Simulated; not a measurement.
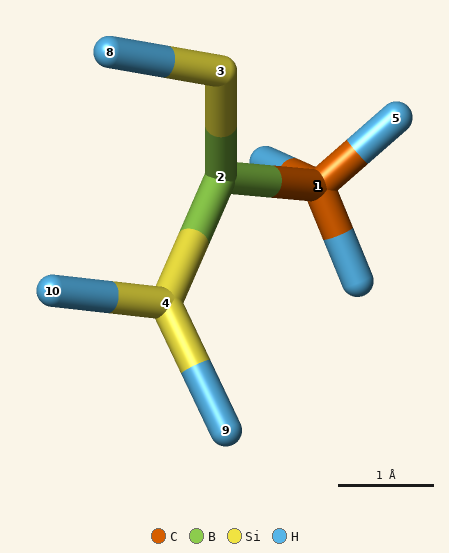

The structure as given in the input (stick view, seen at a tilt; atoms are numbered from 1 in the order of the input). Bond lengths as drawn: B–C 1.57 Å, B–Si 1.91 Å, C–H 1.09 to 1.10 Å and H–Si 1.48 to 1.49 Å.

# Geometry relaxation, with input and output: CH6BSi2 (part 1 of 3)

System: CH6BSi2, multiplicity 2.
Method: B3LYP/def2-SVP, UKS.

Figures and captions count atoms from 1; the log counts them from 0 in places.

The input:
```yaml
crystal:
  periodic: [false, false, false]
  atoms:
    - {symbol: C, position_ang: [-0.263900, 1.793500, 0.099500]}
    - {symbol: B, position_ang: [-0.450600, 0.243000, -0.016600]}
    - {symbol: Si, position_ang: [0.018800, -1.148600, 1.199400]}
    - {symbol: Si, position_ang: [0.210300, -0.982900, -1.318800]}
    - {symbol: H, position_ang: [0.165600, 2.121800, 1.048800]}
    - {symbol: H, position_ang: [-1.271300, 2.229100, 0.051100]}
    - {symbol: H, position_ang: [0.301000, 2.238000, -0.723000]}
    - {symbol: H, position_ang: [-0.479200, -2.541300, 1.107000]}
    - {symbol: H, position_ang: [1.239000, -0.662800, -2.346600]}
    - {symbol: H, position_ang: [-0.281200, -2.371200, -1.484200]}
basis:
  gaussian:
    orbitals: def2-SVP
magnetization:
  spin_polarized: true
  initial_magnetization: 1
hamiltonian:
  xc: {name: B3LYP}
relax: {}
```

Run as:
```bash
dft run run.yaml --threads 1 --pin off --max-ram 3480MiB --events-out events.jsonl --progress --plain --runs-dir runs
```

Output:
```
The last accepted step is kept in runs//last_step.txt (removed where the run ends without a failure and the disk answers)
Functional definition: B3LYP
  name "B3LYP"
  parameter a0 = 0.2
  parameter ax = 0.72
  parameter ac = 0.81
  exchange = (1 - a0 - ax)*slater_x + ax*b88_x + a0*exact_x
  correlation = (1 - ac)*vwn_rpa_c + ac*lyp_c
1005 factors; integrals over basis functions are off by at most 3.5e-4 eV
mean field evaluation 1: about -17549.9144 eV, gradient 3.8e1 eV
mean field evaluation 2: about -17519.1200 eV, gradient 6.9e1 eV
mean field evaluation 4: about -17557.9358 eV, gradient 6.9e0 eV
mean field evaluation 8: about -17558.3094 eV, gradient 2.4e-1 eV
mean field evaluation 16: about -17558.3103 eV, gradient 7.7e-4 eV
mean field -17558.31025923 eV, -645.2560005766 hartree, gradient 4.6e-5 eV, S^2 0.757654; 0 other end points of the search recorded, 0 dependent functions left out
the calculation of the forces begins
reference -17558.31051464 eV, -645.2560099629 hartree; 23, 22 occupied and 71, 72 virtual orbitals, 1005 factors
relax step   1: F+E_penalty+E_count = -17558.31025923 eV  Δ(F+E_penalty+E_count) = +0.000e0 eV  max|allowed force component| = 3.610e-1 eV/Å  Δτ_max = 0.0000 Å  (34 SCF iters, accepted)
these checks for a lower state are left out or cut short: starts, cluster_reference, orbital_swaps, neighbouring_geometries, increment
1005 factors; integrals over basis functions are off by at most 3.7e-4 eV
mean field -17558.34146283 eV, -645.2571472877 hartree, gradient 1.8e-5 eV, S^2 0.758046; 0 other end points of the search recorded, 0 dependent functions left out
[... from here on the field's lines of each further geometry are left out, up to the last ...]
relax step   2: F+E_penalty+E_count = -17558.34146283 eV  Δ(F+E_penalty+E_count) = -3.120e-2 eV  max|allowed force component| = 2.551e-1 eV/Å  Δτ_max = 0.0538 Å  (36 SCF iters, accepted)
relax step   3: F+E_penalty+E_count = -17558.35483568 eV  Δ(F+E_penalty+E_count) = -1.337e-2 eV  max|allowed force component| = 1.481e-1 eV/Å  Δτ_max = 0.0540 Å  (37 SCF iters, accepted)
relax step   4: F+E_penalty+E_count = -17558.33490387 eV  Δ(F+E_penalty+E_count) = +1.993e-2 eV  max|allowed force component| = 2.960e-1 eV/Å  Δτ_max = 0.1440 Å  (37 SCF iters, rejected (line search))
relax step   5: F+E_penalty+E_count = -17558.36274494 eV  Δ(F+E_penalty+E_count) = -7.909e-3 eV  max|allowed force component| = 4.335e-1 eV/Å  Δτ_max = 0.0720 Å  (37 SCF iters, accepted)
relax step   6: F+E_penalty+E_count = -17558.37003844 eV  Δ(F+E_penalty+E_count) = -7.294e-3 eV  max|allowed force component| = 1.641e-1 eV/Å  Δτ_max = 0.0877 Å  (37 SCF iters, accepted)
relax step   7: F+E_penalty+E_count = -17558.37345222 eV  Δ(F+E_penalty+E_count) = -3.414e-3 eV  max|allowed force component| = 1.119e-1 eV/Å  Δτ_max = 0.0307 Å  (33 SCF iters, accepted)
relax step   8: F+E_penalty+E_count = -17558.37573090 eV  Δ(F+E_penalty+E_count) = -2.279e-3 eV  max|allowed force component| = 7.467e-2 eV/Å  Δτ_max = 0.0485 Å  (32 SCF iters, accepted)
relax step   9: F+E_penalty+E_count = -17558.37794558 eV  Δ(F+E_penalty+E_count) = -2.215e-3 eV  max|allowed force component| = 4.881e-2 eV/Å  Δτ_max = 0.0567 Å  (37 SCF iters, accepted)
relax step  10: F+E_penalty+E_count = -17558.37911410 eV  Δ(F+E_penalty+E_count) = -1.169e-3 eV  max|allowed force component| = 2.015e-1 eV/Å  Δτ_max = 0.1421 Å  (36 SCF iters, accepted)
relax step  11: F+E_penalty+E_count = -17558.38182567 eV  Δ(F+E_penalty+E_count) = -2.712e-3 eV  max|allowed force component| = 2.156e-1 eV/Å  Δτ_max = 0.0649 Å  (32 SCF iters, accepted)
relax step  12: F+E_penalty+E_count = -17558.39621559 eV  Δ(F+E_penalty+E_count) = -1.439e-2 eV  max|allowed force component| = 1.587e-1 eV/Å  Δτ_max = 0.2000 Å  (36 SCF iters, accepted)
relax step  13: F+E_penalty+E_count = -17558.39254847 eV  Δ(F+E_penalty+E_count) = +3.667e-3 eV  max|allowed force component| = 5.339e-1 eV/Å  Δτ_max = 0.1984 Å  (37 SCF iters, rejected (line search))
relax step  14: F+E_penalty+E_count = -17558.40340122 eV  Δ(F+E_penalty+E_count) = -7.186e-3 eV  max|allowed force component| = 2.020e-1 eV/Å  Δτ_max = 0.0988 Å  (34 SCF iters, accepted)
relax step  15: F+E_penalty+E_count = -17558.42125701 eV  Δ(F+E_penalty+E_count) = -1.786e-2 eV  max|allowed force component| = 1.938e-1 eV/Å  Δτ_max = 0.1000 Å  (36 SCF iters, accepted)
relax step  16: F+E_penalty+E_count = -17558.43420738 eV  Δ(F+E_penalty+E_count) = -1.295e-2 eV  max|allowed force component| = 2.556e-1 eV/Å  Δτ_max = 0.1484 Å  (37 SCF iters, accepted)
relax step  17: F+E_penalty+E_count = -17558.41900683 eV  Δ(F+E_penalty+E_count) = +1.520e-2 eV  max|allowed force component| = 3.305e-1 eV/Å  Δτ_max = 0.2000 Å  (35 SCF iters, rejected (line search))
relax step  18: F+E_penalty+E_count = -17558.44590470 eV  Δ(F+E_penalty+E_count) = -1.170e-2 eV  max|allowed force component| = 8.932e-2 eV/Å  Δτ_max = 0.0970 Å  (35 SCF iters, accepted)
relax step  19: F+E_penalty+E_count = -17558.43309104 eV  Δ(F+E_penalty+E_count) = +1.281e-2 eV  max|allowed force component| = 2.942e-1 eV/Å  Δτ_max = 0.1000 Å  (35 SCF iters, rejected (line search))
relax step  20: F+E_penalty+E_count = -17558.44787964 eV  Δ(F+E_penalty+E_count) = -1.975e-3 eV  max|allowed force component| = 5.523e-2 eV/Å  Δτ_max = 0.0492 Å  (32 SCF iters, accepted)
relax step  21: F+E_penalty+E_count = -17558.44872018 eV  Δ(F+E_penalty+E_count) = -8.405e-4 eV  max|allowed force component| = 4.622e-2 eV/Å  Δτ_max = 0.0468 Å  (32 SCF iters, accepted)
relax step  22: F+E_penalty+E_count = -17558.44917426 eV  Δ(F+E_penalty+E_count) = -4.541e-4 eV  max|allowed force component| = 2.242e-2 eV/Å  Δτ_max = 0.0095 Å  (30 SCF iters, accepted)
relax step  23: F+E_penalty+E_count = -17558.44962525 eV  Δ(F+E_penalty+E_count) = -4.510e-4 eV  max|allowed force component| = 2.331e-2 eV/Å  Δτ_max = 0.0245 Å  (32 SCF iters, accepted)
relax step  24: F+E_penalty+E_count = -17558.45017837 eV  Δ(F+E_penalty+E_count) = -5.531e-4 eV  max|allowed force component| = 7.111e-2 eV/Å  Δτ_max = 0.0652 Å  (31 SCF iters, accepted)
relax step  25: F+E_penalty+E_count = -17558.45068281 eV  Δ(F+E_penalty+E_count) = -5.044e-4 eV  max|allowed force component| = 4.684e-2 eV/Å  Δτ_max = 0.0104 Å  (31 SCF iters, accepted)
relax step  26: F+E_penalty+E_count = -17558.45174102 eV  Δ(F+E_penalty+E_count) = -1.058e-3 eV  max|allowed force component| = 3.203e-2 eV/Å  Δτ_max = 0.0353 Å  (33 SCF iters, accepted)
relax step  27: F+E_penalty+E_count = -17558.45230897 eV  Δ(F+E_penalty+E_count) = -5.679e-4 eV  max|allowed force component| = 1.273e-1 eV/Å  Δτ_max = 0.0941 Å  (36 SCF iters, accepted)
relax step  28: F+E_penalty+E_count = -17558.45331555 eV  Δ(F+E_penalty+E_count) = -1.007e-3 eV  max|allowed force component| = 5.759e-2 eV/Å  Δτ_max = 0.0080 Å  (30 SCF iters, accepted)
relax step  29: F+E_penalty+E_count = -17558.45427306 eV  Δ(F+E_penalty+E_count) = -9.575e-4 eV  max|allowed force component| = 2.516e-2 eV/Å  Δτ_max = 0.0434 Å  (33 SCF iters, accepted)
relax step  30: F+E_penalty+E_count = -17558.46171011 eV  Δ(F+E_penalty+E_count) = -7.437e-3 eV  max|allowed force component| = 1.187e-1 eV/Å  Δτ_max = 0.1807 Å  (33 SCF iters, accepted)
relax step  31: F+E_penalty+E_count = -17558.48914122 eV  Δ(F+E_penalty+E_count) = -2.743e-2 eV  max|allowed force component| = 2.111e-1 eV/Å  Δτ_max = 0.1966 Å  (32 SCF iters, accepted)
relax step  32: F+E_penalty+E_count = -17558.55943345 eV  Δ(F+E_penalty+E_count) = -7.029e-2 eV  max|allowed force component| = 5.176e-1 eV/Å  Δτ_max = 0.1948 Å  (34 SCF iters, accepted)
relax step  33: F+E_penalty+E_count = -17558.67851195 eV  Δ(F+E_penalty+E_count) = -1.191e-1 eV  max|allowed force component| = 7.248e-1 eV/Å  Δτ_max = 0.1948 Å  (34 SCF iters, accepted)
relax step  34: F+E_penalty+E_count = -17558.78634937 eV  Δ(F+E_penalty+E_count) = -1.078e-1 eV  max|allowed force component| = 6.038e-1 eV/Å  Δτ_max = 0.1726 Å  (34 SCF iters, accepted)
relax step  35: F+E_penalty+E_count = -17558.73630778 eV  Δ(F+E_penalty+E_count) = +5.004e-2 eV  max|allowed force component| = 1.250e0 eV/Å  Δτ_max = 0.1948 Å  (34 SCF iters, rejected (line search))
relax step  36: F+E_penalty+E_count = -17558.85141026 eV  Δ(F+E_penalty+E_count) = -6.506e-2 eV  max|allowed force component| = 1.603e-1 eV/Å  Δτ_max = 0.0949 Å  (35 SCF iters, accepted)
relax step  37: F+E_penalty+E_count = -17558.85353711 eV  Δ(F+E_penalty+E_count) = -2.127e-3 eV  max|allowed force component| = 1.064e-1 eV/Å  Δτ_max = 0.0314 Å  (33 SCF iters, accepted)
relax step  38: F+E_penalty+E_count = -17558.85540324 eV  Δ(F+E_penalty+E_count) = -1.866e-3 eV  max|allowed force component| = 2.551e-2 eV/Å  Δτ_max = 0.0221 Å  (33 SCF iters, accepted)
relax step  39: F+E_penalty+E_count = -17558.85598471 eV  Δ(F+E_penalty+E_count) = -5.815e-4 eV  max|allowed force component| = 3.853e-2 eV/Å  Δτ_max = 0.0313 Å  (31 SCF iters, accepted)
relax step  40: F+E_penalty+E_count = -17558.85635482 eV  Δ(F+E_penalty+E_count) = -3.701e-4 eV  max|allowed force component| = 2.653e-2 eV/Å  Δτ_max = 0.0257 Å  (30 SCF iters, accepted)
the calculation of the forces begins
reference -17558.85674020 eV, -645.2760833817 hartree; 23, 22 occupied and 71, 72 virtual orbitals, 1005 factors
relax step  41: F+E_penalty+E_count = -17558.85647813 eV  Δ(F+E_penalty+E_count) = -1.233e-4 eV  max|allowed force component| = 6.206e-3 eV/Å  Δτ_max = 0.0205 Å  (31 SCF iters, accepted)
1005 factors; integrals over basis functions are off by at most 9.2e-4 eV
mean field evaluation 288: about -17558.8565 eV, gradient 3.8e-4 eV
```

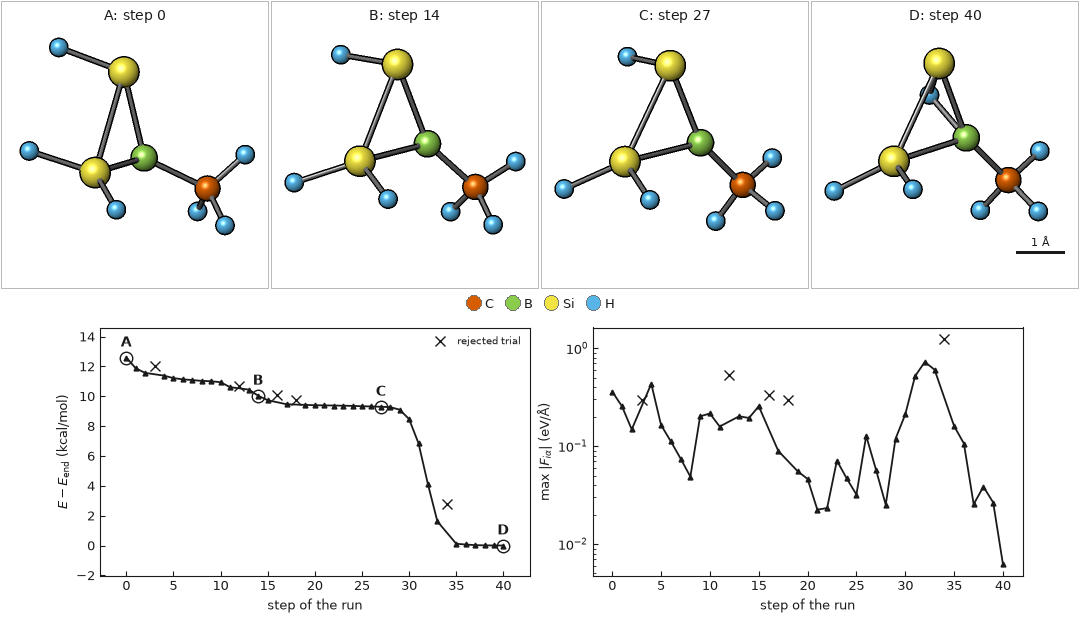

Frames of the relaxation (ball-and-stick view, seen at an oblique angle) above the curves, on which the letters mark them (the first geometry is step 0 here and step 1 in the log).

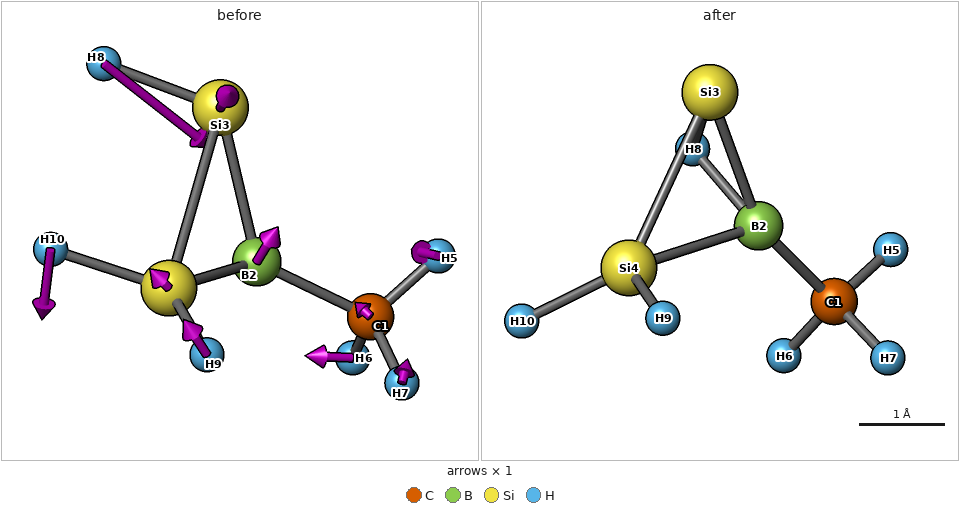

Before (left) and after (right) the relaxation, at one scale (ball-and-stick view, seen at an oblique angle). The pink arrows give the displacements, at true length. After 40 geometry steps the energy has fallen by 12.6 kcal/mol. Largest force component: 0.36 eV/Å at the start, 0.0062 eV/Å at the end. The line search rejected the trial steps at points 3, 12, 16, 18, 34 (counted from 0) and went back. The atom that moves furthest after the best rigid fit is H8 (1.80 Å). Largest moves by element: H 1.80 Å, Si 0.98 Å, B 0.62 Å, C 0.28 Å. Distances before and after: B2–H8 3.003 → 1.352 Å, Si3–H8 1.482 → 1.712 Å, B2–Si4 1.907 → 2.118 Å, Si3–Si4 2.531 → 2.328 Å. New bonds form: B2–H8 (3.00 → 1.35 Å). Among the angles that change: B2–Si3–H8 124.3° → 43.2°, Si3–Si4–H10 91.4° → 131.6°, C1–B2–Si3 130.2° → 157.9°. (Atoms are counted from 1 in the order of the input.)

```
mean field -17558.85647813 eV, -645.2760737510 hartree, gradient 6.1e-5 eV, S^2 0.757705; 1 other end points of the search recorded, 0 dependent functions left out
the calculation of the forces begins
reference -17558.85674020 eV, -645.2760833817 hartree; 23, 22 occupied and 71, 72 virtual orbitals, 1005 factors
Total energy: -17558.85674020 eV, -645.2760833817 hartree
Atom 0 at    -0.419304     1.580484     0.221345 Å, force    -0.001407     0.002382     0.001170 eV/Å
Atom 1 at     0.071625     0.090487     0.262557 Å, force     0.000682    -0.003334    -0.001579 eV/Å
Atom 2 at     0.875093    -1.503085     0.982563 Å, force    -0.002093     0.001459     0.001867 eV/Å
Atom 3 at     0.316917    -1.347410    -1.272548 Å, force    -0.000626     0.001357    -0.001449 eV/Å
Atom 4 at    -0.470969     2.015023     1.235486 Å, force     0.000333    -0.002924    -0.006206 eV/Å
Atom 5 at    -1.417951     1.686017    -0.237377 Å, force     0.005348     0.002028     0.003025 eV/Å
Atom 6 at     0.277788     2.197678    -0.370000 Å, force    -0.004444    -0.000822     0.002817 eV/Å
Atom 7 at    -0.665942    -0.758708     1.013457 Å, force     0.001480     0.000861    -0.000426 eV/Å
Atom 8 at     1.488695    -1.200162    -2.180822 Å, force    -0.001082    -0.000192    -0.000012 eV/Å
Atom 9 at    -0.867453    -1.841724    -2.038061 Å, force     0.001810    -0.000815     0.000792 eV/Å
Dipole moment:    -0.069427     0.112449    -0.014373 e Å
```

Trajectory as extended XYZ (Å, eV, eV/Å), 41 frames, from step=1 to step=41:
```
10
Properties=species:S:1:pos:R:3:forces:R:3 step=1 energy=-17558.31026
C    -0.2639    1.7935    0.0995   -0.1200  -0.1102  -0.1271
B    -0.4506    0.2430   -0.0166   -0.0845   0.2537   0.3388
Si    0.0188   -1.1486    1.1994    0.1597   0.1630   0.3208
Si    0.2103   -0.9829   -1.3188    0.1400  -0.3610  -0.2858
H     0.1656    2.1218    1.0488    0.1297   0.0498   0.2567
H    -1.2713    2.2291    0.0511   -0.2721   0.1499  -0.0162
H     0.3010    2.2380   -0.7230    0.1831   0.1554  -0.2381
H    -0.4792   -2.5413    1.1070   -0.1528  -0.3160  -0.0498
H     1.2390   -0.6628   -2.3466    0.0459   0.0622  -0.0959
H    -0.2812   -2.3712   -1.4842   -0.0289  -0.0467  -0.1034
10
Properties=species:S:1:pos:R:3:forces:R:3 step=2 energy=-17558.34146
C    -0.2665    1.8010    0.0951   -0.0305  -0.0606  -0.0544
B    -0.4219    0.2387    0.0116   -0.1187   0.2121   0.1830
Si    0.0275   -1.1601    1.2371    0.1172   0.0273   0.1305
Si    0.2292   -1.0003   -1.3084    0.0799  -0.2551  -0.1629
H     0.1655    2.1439    1.0456    0.0387   0.0291   0.0703
H    -1.2844    2.2288    0.0439   -0.0646   0.0196  -0.0090
H     0.2988    2.2465   -0.7361    0.0496   0.0364  -0.0662
H    -0.5020   -2.5555    1.1234   -0.0781  -0.0720  -0.0665
H     1.2332   -0.6507   -2.3585    0.0064   0.0454  -0.0088
H    -0.2909   -2.3736   -1.5371    0.0002   0.0180  -0.0161
```

Run time: the run behind this (10 atoms in its input) took 4.9 min (wall time) on one thread of Arm Neoverse V1. The host was shared, and the program was a development build.
